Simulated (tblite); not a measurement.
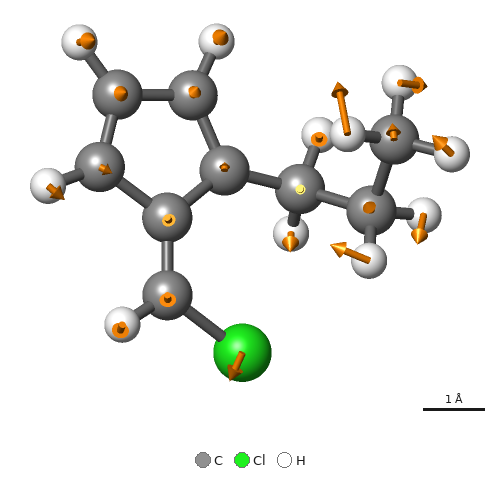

This is a relaxation of C9H11Cl. The starting structure is drawn; orange arrows show the displacements, magnified 2 times. The two geometries are superimposed by the best rigid fit.

The picture is a ball-and-stick view, seen face on.

Theory: GFN2-xTB geometry optimisation, gas phase in tblite 0.8.0. 

What did the optimiser do to the structure, and how much energy did it gain?

Over 106 geometry steps the energy falls by 0.613 eV. An H atom moves most after the best rigid fit: 0.53 Å. Largest moves by element: H 0.53 Å, Cl 0.27 Å, C 0.19 Å. Among the contacts that change: C–C 1.490 → 1.536 Å, C–H 1.135 → 1.092 Å, C–C 1.451 → 1.490 Å, C–C 1.301 → 1.339 Å. Bond angles that change, for instance: C–C–H 121.0° → 109.4°, C–C–H 101.3° → 109.3°, C–C–C 133.8° → 126.1°.

Cost: the GFN2-xTB geometry optimisation behind this (21 atoms in its input) took 1 s (wall time) on one thread of Arm Neoverse V1, with a peak memory of 0.18 GiB. The host was shared with other jobs, which can slow a run.
